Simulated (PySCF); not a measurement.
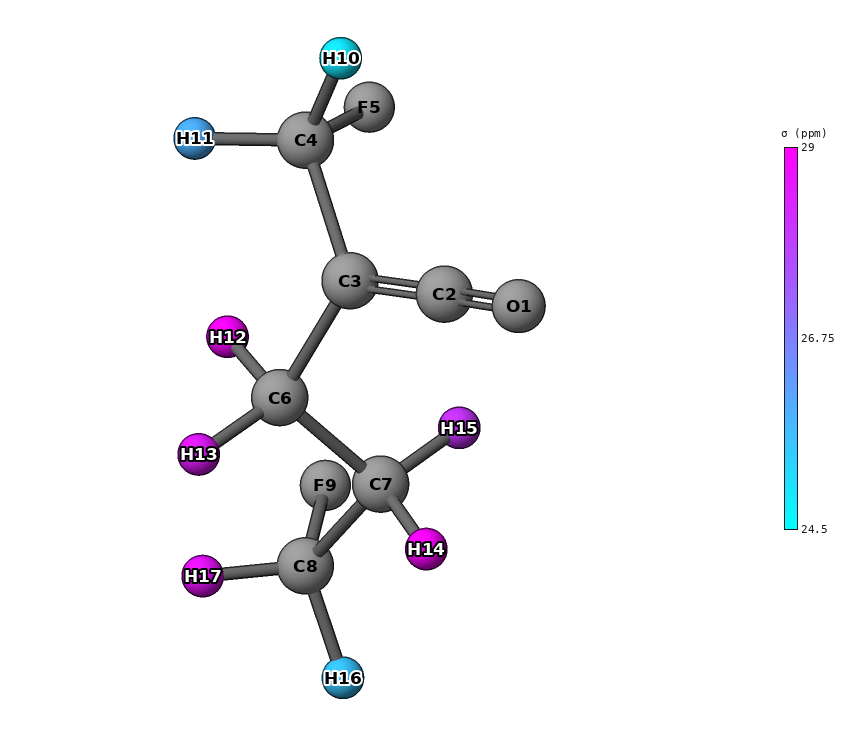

Atoms are coloured by their isotropic NMR shieldings (H only, the others grey). Geometry: a frame of a GFN2-xTB molecular-dynamics simulation, not a minimum. Properties computed with GIAO PBE0/pcSseg-1 NMR shielding, non-relativistic, gas phase (PySCF 2.14.0).

List the isotropic NMR shieldings of the H atoms.

| atom | σ (ppm) |
| --- | --- |
| H10 | 24.88 |
| H11 | 25.88 |
| H12 | 28.88 |
| H13 | 28.52 |
| H14 | 28.92 |
| H15 | 28.06 |
| H16 | 25.52 |
| H17 | 28.62 |

Time and hardware: the PBE0/pcSseg-1 NMR shielding run behind this (17 atoms in its input) took 82 s of wall time on one thread (processor not recorded).
